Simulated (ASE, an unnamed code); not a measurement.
# CdS(110) slab, H on both faces (240 atoms): support functions against a reference

Wanted: errors and times of a linear-scaling basis for CdS(110) slab, H on both faces (240 atoms). A setting counts as converged where the r.m.s. difference of forces stays under 1 % of the r.m.s. force.

Method: Kohn-Sham DFT, PBE, PAW (set soft_2), plane waves, in the unnamed code.

## Step 1: Set-up

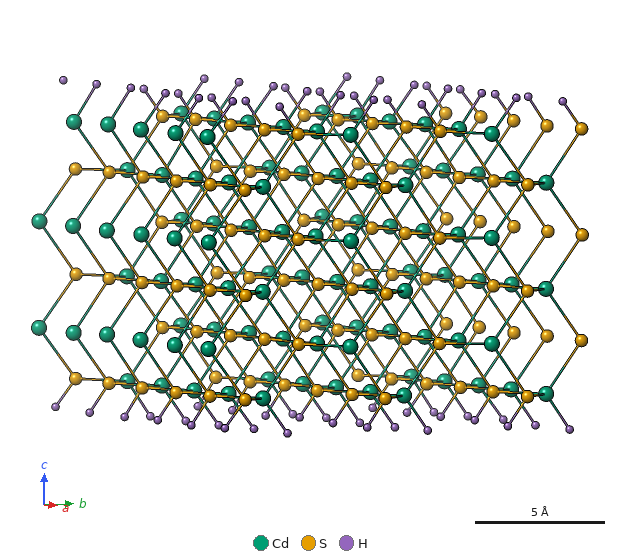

The cell as given, from the side, with the c axis up (cadmium teal, sulfur orange, hydrogen purple). Bonds to atoms that aren't drawn are left out. Some periodic images of atoms are drawn too.

The cell holds 240 atoms: 90 Cd, 90 S and 60 H. Cell: a = 20.570 Å, b = 17.454 Å, c = 25.061 Å, α = 90.0°, β = 90.0°, γ = 90.0°. It derives from CdS (zinc-blende). Zinc-blende CdS (a = 5.818 Å), (110) slab of 6 atomic planes, 5 x 3 surface cells, H on the broken bonds of both faces, 12 Å of vacuum; displaced by a Gaussian of 0.02 Å. Regions: slab, 180 atoms (90 Cd and 90 S); hydrogen, 60 atoms (60 H). Vacuum lies along c.

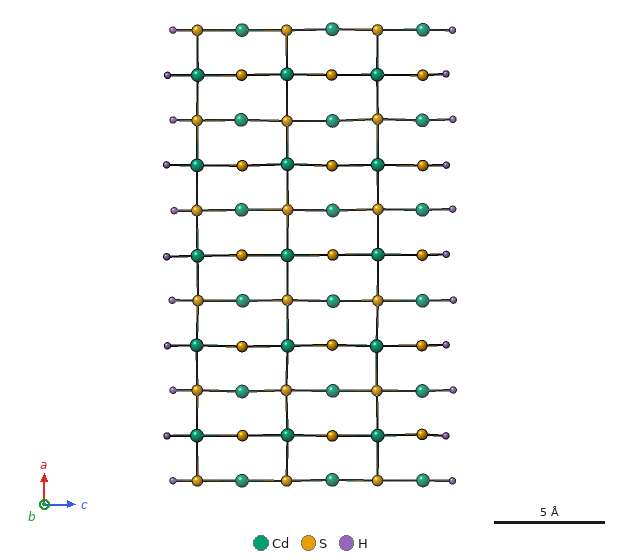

A slice 6 Å thick through the middle of the cell.

Before any run, some limits are plain. Caps of real hydrogen don't mimic the fractional bonds of a polar compound, so surface states and strained caps may belong to the model. Beside vacuum, support functions can miss their usual error bounds without a warning. The Brillouin zone is sampled at Γ only, in a cell whose shortest periodic width is 17 Å.

## Step 2: Plane-wave single point

This run is the reference for what follows, at a cutoff of 420 eV.

Input file input.yaml:

```yaml
crystal:
  lattice:
    - [20.56974, 0.0, 0.0]
    - [0.0, 17.454, 0.0]
    - [0.0, 0.0, 25.06096]
  atoms:
    - { symbol: Cd, position: [0.89885, 0.18151, 0.29426] }
    - { symbol: S, position: [0.00035, 0.09863, 0.29616] }
    - { symbol: Cd, position: [0.00013, 0.01224, 0.37595] }
    - { symbol: S, position: [0.90043, 0.26482, 0.37771] }
    - { symbol: Cd, position: [0.90053, 0.18002, 0.46006] }
    - { symbol: S, position: [0.00163, 0.09915, 0.45839] }
    - { symbol: Cd, position: [0.00062, 0.01297, 0.54157] }
    - { symbol: S, position: [0.89988, 0.26374, 0.54087] }
    - { symbol: Cd, position: [0.90082, 0.18074, 0.62332] }
    - { symbol: S, position: [0.99969, 0.09826, 0.62212] }
    - { symbol: Cd, position: [0.99719, 0.01143, 0.70555] }
    - { symbol: S, position: [0.89836, 0.26424, 0.7043] }
    - { symbol: Cd, position: [0.09824, 0.18156, 0.29454] }
    - { symbol: S, position: [0.19972, 0.09739, 0.29534] }
    - { symbol: Cd, position: [0.19988, 0.01418, 0.37475] }
    - { symbol: S, position: [0.09751, 0.26422, 0.37721] }
    - { symbol: Cd, position: [0.10021, 0.17911, 0.45771] }
    - { symbol: S, position: [0.20051, 0.09729, 0.45842] }
    - { symbol: Cd, position: [0.20072, 0.01252, 0.54092] }
    - { symbol: S, position: [0.09941, 0.26226, 0.54099] }
    - { symbol: Cd, position: [0.09961, 0.18074, 0.62278] }
    - { symbol: S, position: [0.2013, 0.09767, 0.62356] }
    - { symbol: Cd, position: [0.19961, 0.01506, 0.70276] }
    - { symbol: S, position: [0.09902, 0.26408, 0.70569] }
    - { symbol: Cd, position: [0.89986, 0.51319, 0.29557] }
    - { symbol: S, position: [0.99938, 0.4289, 0.29496] }
    - { symbol: Cd, position: [0.99971, 0.34671, 0.37633] }
    - { symbol: S, position: [0.89984, 0.59645, 0.37562] }
    - { symbol: Cd, position: [0.90169, 0.51487, 0.45834] }
    - { symbol: S, position: [0.9993, 0.43243, 0.45753] }
    - { symbol: Cd, position: [0.00166, 0.34747, 0.54069] }
    - { symbol: S, position: [0.9001, 0.59714, 0.53963] }
    [... 202 atom lines left out ...]
    - { symbol: H, position: [0.5999, 0.73629, 0.76071] }
    - { symbol: H, position: [0.49998, 0.88715, 0.74762] }
    - { symbol: H, position: [0.7003, 0.90226, 0.23912] }
    - { symbol: H, position: [0.80026, 0.71935, 0.25204] }
    - { symbol: H, position: [0.80122, 0.73561, 0.76048] }
    - { symbol: H, position: [0.69893, 0.88568, 0.75018] }
kpoints:
  mp_grid: { grid: [1, 1, 1] }
hamiltonian:
  xc: pbe
scf:
  occupations: { method: fermi_dirac, width: 0.025 }
output:
  forces: true
  populations: true
  dos:
    method: { smearing: { sigma: 0.08 } }
    de: 0.1
    projected:
      site_lists:
        Cd: [Cd]
        H: [H]
        S: [S]
        hydrogen: [180, 181, 182, 183, 184, 185, 186, 187, 188, 189, 190, 191, 192, 193, 194, 195, 196, 197, 198, 199, 200, 201, 202, 203, 204, 205, 206, 207, 208, 209, 210, 211, 212, 213, 214, 215, 216, 217, 218, 219, 220, 221, 222, 223, 224, 225, 226, 227, 228, 229, 230, 231, 232, 233, 234, 235, 236, 237, 238, 239]
  eigenvalues: true
```

Started as:

```console
dft run input.yaml --threads 32 --pin off --max-ram 92160MiB --backend cuda --events-out ev --progress --plain --runs-dir out --max-vram 78GiB
```

Numbers of over 12 decimals in the logs are rounded to 6 here.

The program printed:

```text
Engine: dft, aarch64-unknown-linux-gnu
Pseudopotentials: kind: paw
Pseudopotential: Cd, paw, valence charge 20, recommended cutoff 420 eV (normal), Cd.paw
Pseudopotential: S, paw, valence charge 6, recommended cutoff 420 eV (normal), S.paw
Pseudopotential: H, paw, valence charge 1, recommended cutoff 420 eV (normal), H.paw
[... 5 lines on functional and potentials left out ...]
device memory: the entry about to start is reckoned to put 26.3 GiB on a device that reports 156.2 GiB free (of which the cap on the GPU budget leaves the run 78.0 GiB)
GPU FFT provider: cuFFT
GPU libraries: cuBLAS 13.8.1, cuFFT 12.4.0, cuSOLVER 12.3.2
GPU matrix products: emulated (plane waves: as basis.precision tells), large ones in fixed point in workspaces of 1.00 GiB
Crystal: 240 atoms, lattice volume = 8997.492 Å³
Basis set: ecut = 420 eV, 175885 PW (Γ), exchange–correlation on 288×240×360 points (8 copies of the dense FFT grid, shifted against one another)
Bands: 1440, of which v1, the nominal top of the filled ones, is band 1200 counted from 1 (1199 counted from 0)
Symmetry: 1 space group operations
Space group: P1 (ITA 1), of the structure as read, at distance tolerance 2.1e-4 Å
k-points: 1
[... 7 lines on functional and potentials left out ...]
Initial density: superposition of atomic densities (neutral atoms: chi_scale 0, normalization atom), corrected by the library's trained network
Initial wavefunctions: pseudopotential atomic-orbital guess
GPU buffer pool allocated for 3110400 grid points (all kernels)
GPU transforms: local potential and band sums: pruned to the plane-wave sphere, on 144×120×180
Functional: x = pbe(κ = 0.804, μ = 0.219515), c = pbe(β = 0.066725)
SCF iter   1: F=—  HF=-825110.354011 eV  |F-HF|=—  |Δ(HF+E_count)|=         —  Δρ=1.61e-3  dr2=1.98e0  ethr=1.77e-3  ⟨swp⟩=7.0  Hψ=5841  notcnv=0  defer=138
preconditioner: auto → Resta (q_TF=auto, 2.189 Å⁻¹)  ε∞=3.1  [insulator: Δε(μ)=1.739 eV  Ē_g=11.119 eV  σ=0.025 eV  W_gap=1.00  n_scr=1594 (ndim 8)  ℏωp=16.0 eV  f_vac=0.463  D(μ)=0.00/eV (n_scr^D=0)  ε∞_Penn≈3.1  vacuum switching on, ρ_ref=9.0e-3 e/Å³]
SCF iter   2: F=—  HF=-825109.960810 eV  |F-HF|=—  |Δ(HF+E_count)|=   3.93e-1  Δρ=9.34e-4  dr2=1.31e-1  ethr=8.26e-5  ⟨swp⟩=3.0  Hψ=1869  notcnv=0  defer=232
SCF iter   3: F=—  HF=-825109.992876 eV  |F-HF|=—  |Δ(HF+E_count)|=   3.21e-2  Δρ=4.61e-4  dr2=2.54e-2  ethr=5.44e-6  ⟨swp⟩=2.0  Hψ=1673  notcnv=0  defer=232
SCF iter   4: F=—  HF=-825110.026933 eV  |F-HF|=—  |Δ(HF+E_count)|=   3.41e-2  Δρ=1.02e-4  dr2=1.44e-3  ethr=1.06e-6  ⟨swp⟩=2.0  Hψ=2048  notcnv=0  defer=232
SCF iter   5: F=—  HF=-825109.969663 eV  |F-HF|=—  |Δ(HF+E_count)|=   5.73e-2  Δρ=3.65e-5  dr2=1.73e-4  ethr=6.00e-8  ⟨swp⟩=2.0  Hψ=1970  notcnv=0  defer=232
SCF iter   6: F=—  HF=-825110.064168 eV  |F-HF|=—  |Δ(HF+E_count)|=   9.45e-2  Δρ=1.40e-5  dr2=2.82e-5  ethr=7.22e-9  ⟨swp⟩=2.0  Hψ=2279  notcnv=0  defer=232
SCF iter   7: F=—  HF=-825110.063663 eV  |F-HF|=—  |Δ(HF+E_count)|=   5.05e-4  Δρ=4.15e-6  dr2=1.99e-6  ethr=1.17e-9  ⟨swp⟩=2.0  Hψ=2047  notcnv=0  defer=232
SCF iter   8: F=—  HF=-825110.063666 eV  |F-HF|=—  |Δ(HF+E_count)|=   2.48e-6  Δρ=1.65e-6  dr2=3.25e-7  ethr=8.30e-11  ⟨swp⟩=2.0  Hψ=2275  notcnv=0  defer=232
SCF iter   9: F=-825110.063666 eV  HF=-825110.063666 eV  |F-HF|=8.73e-9  |Δ(HF+E_count)|=   1.10e-7  Δρ=4.41e-7  dr2=2.47e-8  ethr=4.17e-12  ⟨swp⟩=23.0  Hψ=9578  notcnv=0
SCF 1 converged in 9 iterations: F = -825110.063666 eV  dr2 = 2.47e-8
  greatest PAW one-centre occupation: 1.000 electrons in one spin orbital (limit 2), on the Cd atom at site 106 (counted from 0), in its partial waves of l = 0
SCF converged after 9 iterations
Free energy (F): -825110.063666 eV
Harris-Foulkes:  -825110.063666 eV  (|F-HF|=8.73e-9)
Internal energy: -825110.063666 eV  (E = F + TS)
E sigma→0 (E₀):  -825110.063666 eV
Fermi energy:    1.506472 eV
--- Per-component energies (eV) ---
  E_band       = -61019.222269
  E_kinetic    = 55909.958079
  E_local      = -1873026.032538  (includes V_loc(G=0)·N_el)
  E_nonlocal   = 5654.939147
  E_hartree    = 914010.272244
  E_xc         = -25196.216515
  E_vxc        = -28523.459500  (∫ρ·V_xc dr)
  E_paw        = -421537.648946  (= ΣΔE_a)
  E_vpaw       = -49055.181930  (= ΣTr[D̂ρ^β])
  E_aug_tail   = -0.067950  (compensation charges beyond the density's cutoff)
  E_ewald      = 519074.732812
  E_smearing   = -0.000000  (= −TS)
  E_closure    = -0.000000  (closes the sum)
  Σ components = -825110.063666   (vs F -825110.063666, Δ=0.00e0)
--- Forces (eV/Å), atoms counted from 1 ---
[... 240 lines of forces left out ...]
  max |Σ_I F_I| component: 3.51e-5 eV/Å
--- Band table (eV) ---
[... left out ...]
--- Löwdin populations: 240 sites ---
  site symbol       q [e]
[... 240 lines, one an atom, left out ...]
  spilling = 0.008371 (of n_electrons = 2400.000000)
```

It took 7.1 s on 1 × NVIDIA GB200 with 32 threads of Arm Neoverse V2, shared host; peak memory 2.9 GiB.

Reading the cycles: dr2 is the Hartree energy of the density residual (eV), the measure of convergence; HF is the Harris–Foulkes estimate of the energy, which meets the free energy F at convergence.

That memory is the host's; the program planned up to 26.3 GiB on the GPU. Forces of this run were stored rounded, and per-atom blocks of the log weren't kept.

Read from the output:

- free energy: -825110.0637 eV
- free energy per atom: -3437.9586 eV/atom
- SCF cycles: 9
- r.m.s. force component: 0.4483 eV/Å
- longest force: 3.42 eV/Å
- Fermi energy: 1.506 eV
- gap (highest filled to lowest empty level): 1.562 eV
- spilling of the projection: 0.008371

Length of the force by element:

```
element  coordination  atoms  mean length of the force (eV/Å)  spread   least  most
     Cd           all     90                            0.570   0.363   0.120  1.52
      H           all     60                            0.664   0.558  0.0126  3.29
      S           all     90                            0.638   0.492  0.0457  3.42
```

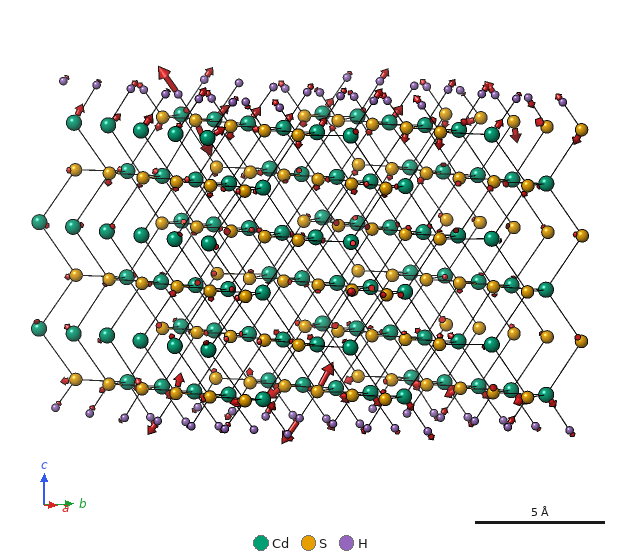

Forces as arrows; the longest in the cell is 3.42 eV/Å. Bonds to atoms that aren't drawn are left out. Some periodic images of atoms are drawn too.

Löwdin charges by element (they lack the spilled electrons, 0.084 e an atom on average):

| element | coordination | atoms | mean charge (e) | spread | least | most |
| --- | --- | --- | --- | --- | --- | --- |
| Cd | all | 90 | 1.26 | 0.028 | 1.20 | 1.29 |
| H | all | 60 | -0.147 | 0.346 | -0.500 | 0.204 |
| S | all | 90 | -0.934 | 0.217 | -1.10 | -0.614 |

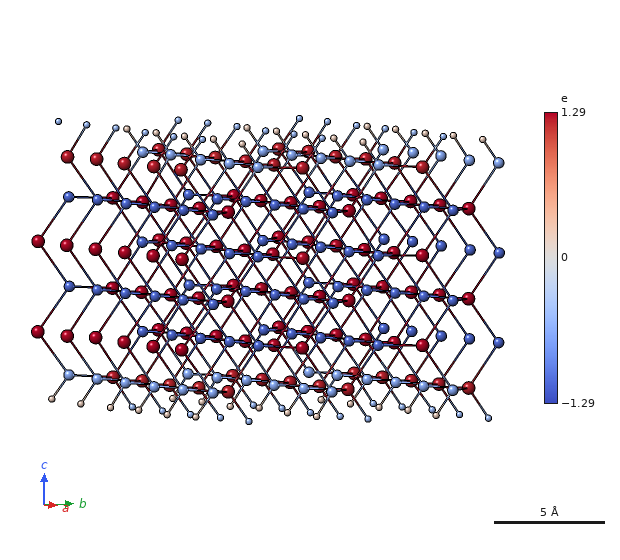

Atoms coloured by Löwdin charge. Bonds to atoms that aren't drawn are left out. Some periodic images of atoms are drawn too.

By region:

```
  region  atoms  mean length of the force (eV/Å)
    slab    180                            0.604
hydrogen     60                            0.664
```

States in the cell by windows of 1 eV, zero at the Fermi level; some projections on atomic orbitals stand beside the total:

```csv
from (eV),to (eV),total,Cd d,S p,Cd s,H s
-10,-9,0.1,0.1,0.0,0.0,0.0
-9,-8,733.3,687.7,34.0,2.9,5.5
-8,-7,166.5,157.1,2.6,1.2,0.9
-7,-6,52.1,7.9,26.1,5.9,8.1
-6,-5,58.9,2.7,36.5,15.1,2.5
-5,-4,86.7,5.5,53.4,19.7,2.6
-4,-3,106.6,6.7,86.0,5.0,2.4
-3,-2,182.1,11.4,155.4,3.5,3.5
-2,-1,79.0,5.3,53.2,2.0,15.2
-1,0,34.5,2.0,10.6,1.7,18.4
0,1,2.0,0.0,0.2,1.0,0.2
1,2,14.1,0.0,2.6,6.9,0.9
2,3,72.5,0.1,11.8,27.4,5.8
3,4,127.2,0.3,23.5,32.5,14.1
```

The curve was stored every 0.100 eV, coarse against its broadening of 0.08 eV, so these counts are rough.

Between -26 and -10 eV lie 180 more states.

The stored curve holds about 1680 of the 2400 electrons; the rest, give or take the few that broadening carries across the Fermi level, lie in deeper levels below its range.

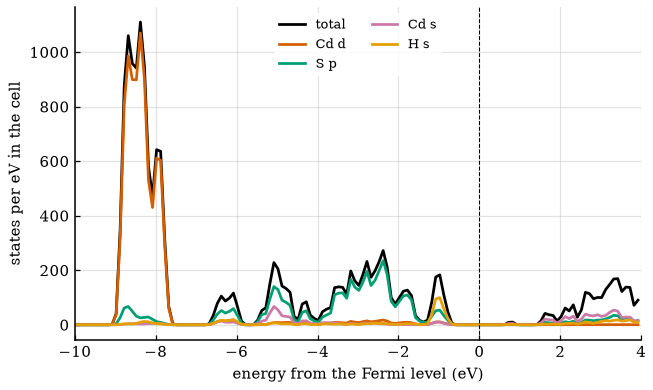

Total and projected density of states, with the broadening of the input.

Not all projections were asked for or kept, so they needn't add up to the total.

The levels nearest the highest filled one (over half full), pooled over k-points and spins:

```csv
level less the highest filled one (eV),occupation
-0.107,2
-0.0899,2
-0.0651,2
-0.0479,2
-0.0257,2
0,2
1.56,0
2.38,0
2.39,0
2.46,0
2.47,0
2.57,0
```

Mean Löwdin charges: Cd +1.26, H -0.15, S -0.93 e (they miss 0.84 % of the electrons, so they add up to more than the cell's charge). The largest share in the top eV of filled states is S p (51 % of the projected weight), and in the lowest eV of empty states Cd s (55 % of the projected weight).

(Part 1 of 2 ends here.)

[Logs are printed without paths, hosts, clocks, repeated set-up lines and the standing remarks that a program may print on its own settings, such as how far it seeks lower states.]

[Hosts, paths, dates, database ids (printed as entryN), source tags and the programs' standing remarks are cut or masked in the printed files.]
